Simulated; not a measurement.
Single-point calculation, with input and output: ZnS

System: ZnS (2 atoms in the cell).
Method: DFT PBE0, scalar-relativistic, plane waves, PAW, no spin polarisation.

It belongs to a series of runs on one base structure; here: volume × 1.000 of the coarse rest volume.

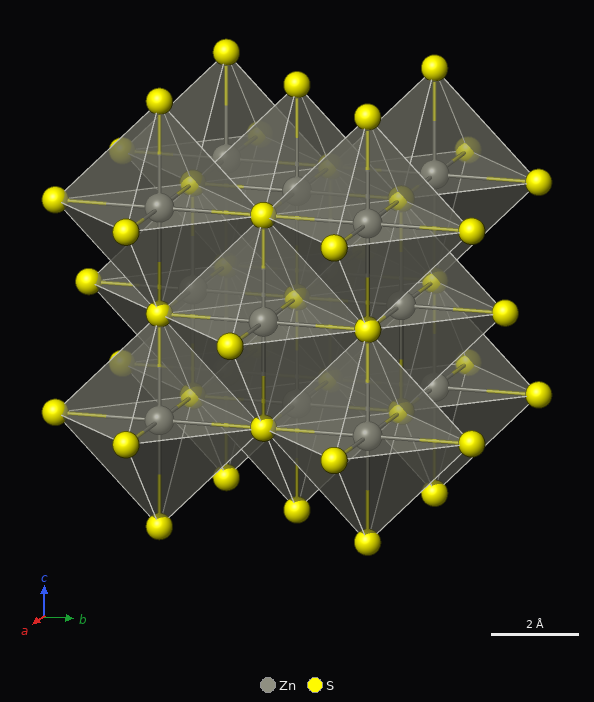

Figure 1. The structure as given in the input (polyhedral view of the cell 4 times as large as that of the calculation, set on its symmetry axes, seen slightly off an axis; polyhedra are completed across the faces of the cell). An atom can appear more than once, as a periodic image.

Input file:
```yaml
crystal:
  lattice:
    - [0.0, 2.538, 2.538]
    - [2.538, 0.0, 2.538]
    - [2.538, 2.538, 0.0]
  atoms:
    - { symbol: Zn, position: [0.0, 0.0, 0.0] }
    - { symbol: S, position: [0.5, 0.5, 0.5] }
basis:
  ecutwfc: 420
kpoints:
  mp_grid: { grid: [8, 8, 8] }
hamiltonian:
  xc: pbe0
scf:
  occupations: { method: gaussian, width: 0.02 }
output:
  forces: true
  stress: true
  eigenvalues: true
```

Run as:
```bash
dft run input.yaml --threads 4 --pin off --max-ram 12288MiB --backend cpu --events-out ev --progress --plain --runs-dir out
```

The program's output:
```
Warning: output.stress: scf.convergence.dr2_threshold = 1e-7 eV (the SCF's general default) is looser than the 2e-10 eV advised for a printed stress (1e-10 eV for each atom of the cell: 2). What an SCF threshold leaves in a stress goes as its square root, and in the free energy as the threshold itself, and one threshold admits the most on a small cell: of the crystals measured, under no hybrid functional and no lock of the moments, on runs that ended without the residual-converged pass, on stresses that held no estimate of that error, the worst erred by over 100 MPa in a component at 1e-7 eV an atom and by under 5 at 1e-10. Set scf.convergence.dr2_threshold to 2e-10 eV or tighter. The threshold is an SCF's pass mark: one that does not reach it within its budget of iterations ends unconverged, or closes short of it on a stop that the run arms, and scf.convergence.dr2_threshold's page says what that costs each kind of run
Warning: output.stress: scf.exx.energy_threshold = 1e-6 eV is looser than the 2e-8 eV advised for a stress under a hybrid functional (1e-8 eV for each atom of the cell: 2). Every SCF of the exchange loop can meet its threshold on dr2 while the loop round them stops early: no threshold on dr2 bounds what that leaves in the stress. Set scf.exx.energy_threshold to 2e-8 eV or tighter. The threshold is the loop's pass mark: a loop that does not reach it within its budget of cycles ends unconverged, and scf.exx.energy_threshold's page has the law
Engine: dft, aarch64-unknown-linux-gnu
Pseudopotentials: kind: paw
Pseudopotential: Zn, paw, valence charge 12, recommended cutoff 420 eV (normal), Zn.paw
Pseudopotential: S, paw, valence charge 6, recommended cutoff 420 eV (normal), S.paw
Functional definition: PBE0
  parameter a = 0.25
  parameter kappa = 0.804
  parameter beta = 0.06672455060314922
  exchange = (1 - a)*pbe_x(kappa = kappa, mu = beta*pi^2/3) + a*exact_x
  correlation = pbe_c(beta = beta)
Crystal: 2 atoms, lattice volume = 32.697 Å³
Basis set: ecut = 420 eV, 609 PW (Γ), exchange–correlation on 48×48×48 points (8 copies of the dense FFT grid, shifted against one another)
Bands: 13, of which v1, the nominal top of the filled ones, is band 9 counted from 1 (8 counted from 0)
Symmetry: 48 space group operations
Space group: Fm-3m (ITA 225), of the structure as read, at distance tolerance 3.2e-5 Å
k-points: 29 of 512
Non-local potential: Zn, projectors of the file, l = 0: 2, l = 1: 2, l = 2: 3, l = 3: 1
Non-local potential: S, projectors of the file, l = 0: 2, l = 1: 2, l = 2: 2
PAW form: soft (Blöchl's): semilocal exchange-correlation on the pseudo side does not see the compensation charge
PAW frozen core: Zn, regenerated for the run's functional, and the local potential with it (the file was generated under x = pbe(κ = 0.804, μ = 0.2195149727645171), c = pbe(β = 0.06672455060314922))
PAW frozen core: S, regenerated for the run's functional, and the local potential with it (the file was generated under x = pbe(κ = 0.804, μ = 0.2195149727645171), c = pbe(β = 0.06672455060314922))
PAW one-centre angular grid: Zn, 590 points (default); XC on 64 Gauss nodes
PAW one-centre angular grid: S, 110 points (default); XC on 64 Gauss nodes
Initial density: superposition of atomic densities (neutral atoms: chi_scale 0, normalization atom), corrected by the library's trained network
Initial wavefunctions: pseudopotential atomic-orbital guess
Functional: x = pbe(κ = 0.804, μ = 0.2195149727645171), c = pbe(β = 0.06672455060314922), warm-up for x = 0.75 pbe(κ = 0.804, μ = 0.2195149727645171) + 0.25 exact, c = pbe(β = 0.06672455060314922)
SCF iter   1: F=—  HF=-4222.093429 eV  |F-HF|=—  |Δ(HF+E_count)|=         —  Δρ=2.31e-3  dr2=1.15e-3  ethr=1.77e-3  ⟨swp⟩=9.7  Hψ=1935  notcnv=0
preconditioner: auto → none  [insulator: Δε(μ)=0.572 eV  Ē_g=12.358 eV  σ=0.020 eV  W_gap=0.88  n_scr=8 (ndim 8)  ℏωp=27.6 eV  f_vac=0.000  D(μ)=1.36/eV (n_scr^D=14)]
iter 2 solved again at ethr=4.34e-7 eV; its pass at ethr=6.41e-6 eV (dr2=7.80e-5 eV) is discarded
SCF iter   2: F=—  HF=-4222.093186 eV  |F-HF|=—  |Δ(HF+E_count)|=   2.43e-4  Δρ=5.57e-4  dr2=7.77e-5  ethr=4.34e-7  ⟨swp⟩=2.0  Hψ=1887  notcnv=0  defer=1
SCF iter   3: F=—  HF=-4222.093181 eV  |F-HF|=—  |Δ(HF+E_count)|=   4.94e-6  Δρ=3.70e-4  dr2=1.93e-5  ethr=4.32e-7  ⟨swp⟩=4.0  Hψ=981  notcnv=0
SCF iter   4: F=—  HF=-4222.093192 eV  |F-HF|=—  |Δ(HF+E_count)|=   1.11e-5  Δρ=1.33e-4  dr2=2.86e-6  ethr=1.07e-7  ⟨swp⟩=3.0  Hψ=761  notcnv=0
SCF iter   5: F=—  HF=-4222.093199 eV  |F-HF|=—  |Δ(HF+E_count)|=   6.43e-6  Δρ=2.15e-5  dr2=1.06e-7  ethr=1.59e-8  ⟨swp⟩=3.0  Hψ=717  notcnv=0
SCF iter   6: F=—  HF=-4222.093199 eV  |F-HF|=—  |Δ(HF+E_count)|=   2.62e-7  Δρ=6.31e-6  dr2=9.13e-9  ethr=5.91e-10  ⟨swp⟩=3.0  Hψ=727  notcnv=0
SCF iter   7: F=-4222.093199 eV  HF=-4222.093199 eV  |F-HF|=6.82e-11  |Δ(HF+E_count)|=   7.25e-9  Δρ=9.79e-7  dr2=1.50e-10  ethr=5.07e-11  ⟨swp⟩=3.2  Hψ=822  notcnv=0
SCF 1 converged in 7 iterations: F = -4222.093199 eV  dr2 = 1.50e-10
  greatest PAW one-centre occupation: 0.986 electrons in one spin orbital (limit 2), on the Zn atom at site 0 (counted from 0), in its partial waves of l = 2
Initial density: handed on by an earlier stage of this run
Initial wavefunctions: those handed on with the density
Functional: x = 0.75 pbe(κ = 0.804, μ = 0.2195149727645171) + 0.25 exact, c = pbe(β = 0.06672455060314922)
Frozen-core exchange: fock
iter 1 solved again at ethr=3.61e-4 eV; its pass at ethr=1.00e-1 eV (dr2=6.51e-2 eV) is discarded
SCF iter   1: F=—  HF=-4223.025823 eV  |F-HF|=—  |Δ(HF+E_count)|=         —  Δρ=2.23e-2  dr2=7.51e-2  ethr=3.61e-4  ⟨swp⟩=3.8  Hψ=1720  notcnv=0
preconditioner: auto → none  [insulator: Δε(μ)=0.896 eV  Ē_g=15.773 eV  σ=0.020 eV  W_gap=1.00  n_scr=8 (ndim 8)  ℏωp=27.6 eV  f_vac=0.000  D(μ)=0.00/eV (n_scr^D=0)]
SCF iter   2: F=—  HF=-4223.003244 eV  |F-HF|=—  |Δ(HF+E_count)|=   2.26e-2  Δρ=2.53e-3  dr2=5.92e-3  ethr=3.61e-4  ⟨swp⟩=4.0  Hψ=1020  notcnv=0
SCF iter   3: F=—  HF=-4223.000069 eV  |F-HF|=—  |Δ(HF+E_count)|=   3.18e-3  Δρ=3.70e-3  dr2=5.02e-3  ethr=1.49e-5  ⟨swp⟩=4.0  Hψ=1199  notcnv=0
SCF iter   4: F=—  HF=-4222.999922 eV  |F-HF|=—  |Δ(HF+E_count)|=   1.46e-4  Δρ=1.40e-3  dr2=3.68e-3  ethr=1.01e-5  ⟨swp⟩=2.0  Hψ=650  notcnv=0
SCF iter   5: F=—  HF=-4222.999858 eV  |F-HF|=—  |Δ(HF+E_count)|=   6.44e-5  Δρ=1.56e-4  dr2=9.39e-6  ethr=1.97e-6  ⟨swp⟩=2.3  Hψ=658  notcnv=0
SCF iter   6: F=—  HF=-4222.999858 eV  |F-HF|=—  |Δ(HF+E_count)|=   3.66e-7  Δρ=2.05e-5  dr2=1.08e-7  ethr=5.22e-8  ⟨swp⟩=3.8  Hψ=925  notcnv=0
SCF iter   7: F=—  HF=-4222.999858 eV  |F-HF|=—  |Δ(HF+E_count)|=   1.52e-7  Δρ=1.20e-5  dr2=3.28e-8  ethr=6.02e-10  ⟨swp⟩=3.9  Hψ=1038  notcnv=0
SCF iter   8: F=-4222.999858 eV  HF=-4222.999858 eV  |F-HF|=1.71e-7  |Δ(HF+E_count)|=   6.74e-8  Δρ=3.33e-6  dr2=1.86e-9  ethr=1.82e-10  ⟨swp⟩=4.0  Hψ=990  notcnv=0
SCF 2 converged in 8 iterations: F = -4222.999858 eV  dr2 = 1.86e-9
  greatest PAW one-centre occupation: 0.989 electrons in one spin orbital (limit 2), on the Zn atom at site 0 (counted from 0), in its partial waves of l = 2
hybrid outer 1: dexx = +1.652e-2 eV, tail = 9.93e-3 eV
Frozen-core exchange: fock
SCF iter   1: F=—  HF=-4223.018940 eV  |F-HF|=—  |Δ(HF+E_count)|=         —  Δρ=2.33e-3  dr2=1.09e-3  ethr=2.76e-4  ⟨swp⟩=2.2  Hψ=761  notcnv=0
preconditioner: auto → none  [insulator: Δε(μ)=1.391 eV  Ē_g=15.570 eV  σ=0.020 eV  W_gap=1.00  n_scr=8 (ndim 8)  ℏωp=27.6 eV  f_vac=0.000  D(μ)=0.00/eV (n_scr^D=0)]
SCF iter   2: F=—  HF=-4223.018640 eV  |F-HF|=—  |Δ(HF+E_count)|=   3.00e-4  Δρ=2.92e-4  dr2=1.09e-4  ethr=5.32e-6  ⟨swp⟩=3.3  Hψ=953  notcnv=0
SCF iter   3: F=—  HF=-4223.018640 eV  |F-HF|=—  |Δ(HF+E_count)|=   3.61e-8  Δρ=4.74e-5  dr2=9.48e-5  ethr=7.36e-8  ⟨swp⟩=3.2  Hψ=714  notcnv=0
SCF iter   4: F=-4223.019078 eV  HF=-4223.019103 eV  |F-HF|=2.54e-5  |Δ(HF+E_count)|=   4.63e-4  Δρ=3.97e-4  dr2=3.93e-5  ethr=1.26e-9  ⟨swp⟩=5.3  Hψ=1662  notcnv=0
SCF 3 stopped early in 4 iterations: F = -4223.019078 eV  dr2 = 3.93e-5
hybrid outer 2: dexx = +5.611e-4 eV, tail = 1.12e-4 eV, Δε = 7.66e-2 eV (about 1.11e-2 eV left of the loop's levels)
Frozen-core exchange: fock
SCF iter   1: F=—  HF=-4223.018997 eV  |F-HF|=—  |Δ(HF+E_count)|=         —  Δρ=2.84e-5  dr2=5.92e-6  ethr=2.59e-6  ⟨swp⟩=2.2  Hψ=762  notcnv=0
preconditioner: auto → none  [insulator: Δε(μ)=1.395 eV  Ē_g=15.556 eV  σ=0.020 eV  W_gap=1.00  n_scr=8 (ndim 8)  ℏωp=27.6 eV  f_vac=0.000  D(μ)=0.00/eV (n_scr^D=0)]
SCF iter   2: F=—  HF=-4223.018997 eV  |F-HF|=—  |Δ(HF+E_count)|=   8.91e-9  Δρ=3.49e-5  dr2=5.61e-6  ethr=2.11e-9  ⟨swp⟩=4.0  Hψ=1068  notcnv=0
SCF iter   3: F=—  HF=-4223.018997 eV  |F-HF|=—  |Δ(HF+E_count)|=   4.91e-8  Δρ=5.80e-6  dr2=5.37e-6  ethr=1.39e-9  ⟨swp⟩=2.2  Hψ=648  notcnv=0
SCF iter   4: F=—  HF=-4223.019105 eV  |F-HF|=—  |Δ(HF+E_count)|=   1.08e-4  Δρ=3.88e-5  dr2=5.36e-7  ethr=2.24e-11  ⟨swp⟩=5.1  Hψ=1471  notcnv=0
SCF iter   5: F=—  HF=-4223.019105 eV  |F-HF|=—  |Δ(HF+E_count)|=   1.58e-7  Δρ=1.14e-5  dr2=7.41e-8  ethr=2.24e-11  ⟨swp⟩=4.3  Hψ=1178  notcnv=0
SCF iter   6: F=—  HF=-4223.019105 eV  |F-HF|=—  |Δ(HF+E_count)|=   4.95e-9  Δρ=4.77e-7  dr2=4.97e-8  ethr=2.24e-11  ⟨swp⟩=3.0  Hψ=851  notcnv=0
SCF iter   7: F=—  HF=-4223.019105 eV  |F-HF|=—  |Δ(HF+E_count)|=   3.04e-7  Δρ=6.18e-6  dr2=1.55e-8  ethr=1.00e-12  ⟨swp⟩=5.2  Hψ=1317  notcnv=0
SCF iter   8: F=-4223.019105 eV  HF=-4223.019105 eV  |F-HF|=3.00e-11  |Δ(HF+E_count)|=   4.96e-9  Δρ=3.37e-7  dr2=1.29e-9  ethr=1.00e-12  ⟨swp⟩=4.3  Hψ=1136  notcnv=0
SCF 4 converged in 8 iterations: F = -4223.019105 eV  dr2 = 1.29e-9
  Residual-converged pass: ⟨swp⟩=1.9  Hψ=425  notcnv=0  max |occ|·‖R‖ = 2.4e-6 eV (tolerance 2.4e-6 eV)  dr2=1.29e-9  dr2_onsite=3.78e-12  max |Δocc| = 0.0e0
```

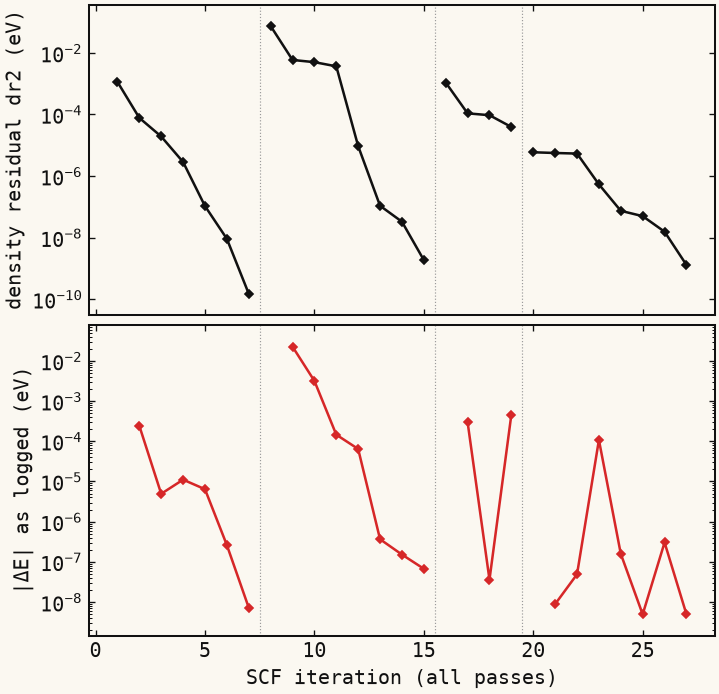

Figure 2. Convergence of the self-consistent field: density residual dr2 and size of the energy change against the SCF iteration. The run starts with a semilocal functional; after that each stretch between dotted lines is one SCF of the hybrid functional between two exact rebuilds of the exchange operator by the outer loop. Early passes are stopped at a loose threshold. The passes take 7, 8, 4 and 8 iterations.

```
hybrid outer 3: dexx = +9.215e-7 eV, tail = 4.80e-9 eV, Δε = 4.67e-3 eV (about 8.65e-5 eV left of the loop's levels)
hybrid SCF converged: 3 outer / 20 inner (+7 warm-up), last move |dexx| = 9.21e-7 eV, tail = 4.80e-9 eV
Stability not checked: this state was not tested for a lower state beside it, because the functional holds exact exchange (a hybrid, or Hartree-Fock), whose exchange loop this test does not read (fock_operator; see scf.lower_state_search)
Free energy (F): -4223.019105 eV
Frozen-core exchange: fock
Harris-Foulkes:  -4223.019105 eV  (|F-HF|=3.00e-11)
Internal energy: -4223.019105 eV  (E = F + TS)
E sigma→0 (E₀):  -4223.019105 eV
Fermi energy:    8.094812 eV
--- Per-component energies (eV) ---
  E_band       = 6.759438
  E_kinetic    = 237.806468
  E_local      = -1813.828584  (includes V_loc(G=0)·N_el)
  E_nonlocal   = 650.195942
  E_hartree    = 765.286371
  E_xc         = -179.417317
  E_vxc        = -107.164019  (∫ρ·V_xc dr)
  E_exx        = -60.631481  (= α·E_x^exact, valence–valence)
  E_paw        = -2429.770449  (= ΣΔE_a)
  E_vpaw       = -369.559762  (= ΣTr[D̂ρ^β])
  E_aug_tail   = -0.000360  (compensation charges beyond the density's cutoff)
  E_ewald      = -1393.152521
  E_core_change = 0.492827  (= ΣΔE_core)
  E_smearing   = -0.000000  (= −TS)
  E_closure    = -0.000000  (closes the sum)
  Σ components = -4223.019105   (vs F -4223.019105, Δ=9.09e-13)
--- Forces (eV/Å), atoms counted from 1 ---
  atom   1  Zn    -0.00000000     0.00000000    -0.00000000
  atom   2  S      0.00000000    -0.00000000    -0.00000000
  max |Σ_I F_I| component: 3.75e-30 eV/Å
--- Stress (GPa, compression-positive) ---
       -0.072013       0.000000      -0.000000
       -0.000000      -0.072013      -0.000000
       -0.000000      -0.000000      -0.072013
  P = ⅓ Tr σ = -0.0720 GPa (-0.720 kbar)
--- Band table (eV; the first three rows and the last of 29) ---
  k-point 0: bands = ["-7.8599", "-0.8061", "-0.8061", "-0.7531", "-0.7531", "-0.7531", "6.8374", "6.8374", "6.8374", "11.1714", "18.3144", "18.3144", "18.3144"]
  k-point 1: bands = ["-7.6589", "-0.8439", "-0.8439", "-0.7707", "-0.7352", "-0.7352", "5.4613", "6.8839", "6.8839", "12.3232", "17.3945", "18.1778", "18.1778"]
  k-point 2: bands = ["-7.1025", "-0.9415", "-0.9415", "-0.8417", "-0.6829", "-0.6829", "3.3003", "7.0183", "7.0183", "13.3590", "16.6117", "16.6117", "16.9069"]
  k-point 28: bands = ["-5.7065", "-0.9608", "-0.7908", "-0.7908", "-0.5550", "-0.1879", "3.0259", "3.0259", "3.6351", "12.7996", "16.2743", "17.6812", "17.6812"]
```

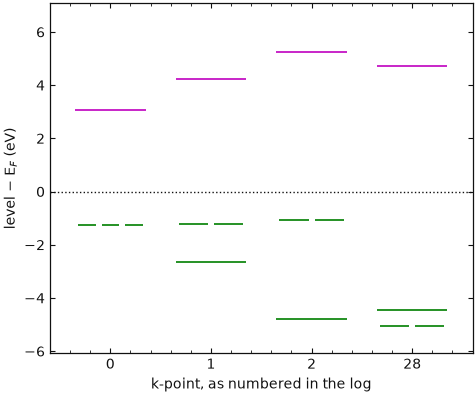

Figure 3. Kohn–Sham levels near the Fermi level (dotted) at the few k-points that the log prints; levels within 0.02 eV of each other stand side by side. Among these points the highest filled and lowest empty levels are 4.15 eV apart; the gap on the full mesh, 1.40 eV, has an edge at a point that isn't printed.

Key numbers:

| quantity | value |
| --- | --- |
| outcome | converged |
| space group (tolerance 0.01 Å) | Fm-3m (225) |
| electrons treated | 18 |
| free energy | −4223.0191 eV |
| Fermi energy | 8.095 eV |
| gap on the k-point mesh | 1.40 eV |
| pressure | −0.07 GPa |
| largest force (length of the vector) | under 0.001 eV/Å |
| hardware | 4 threads of Arm Neoverse V1, 24 GiB of memory available, shared host |
| wall time | 18 s (CPU time 66 s) |
| peak memory | 1.8 GiB |

Remarks:

The program warns: the exchange loop's threshold is looser than advised for the stress; the SCF threshold is looser than advised for the printed stress.
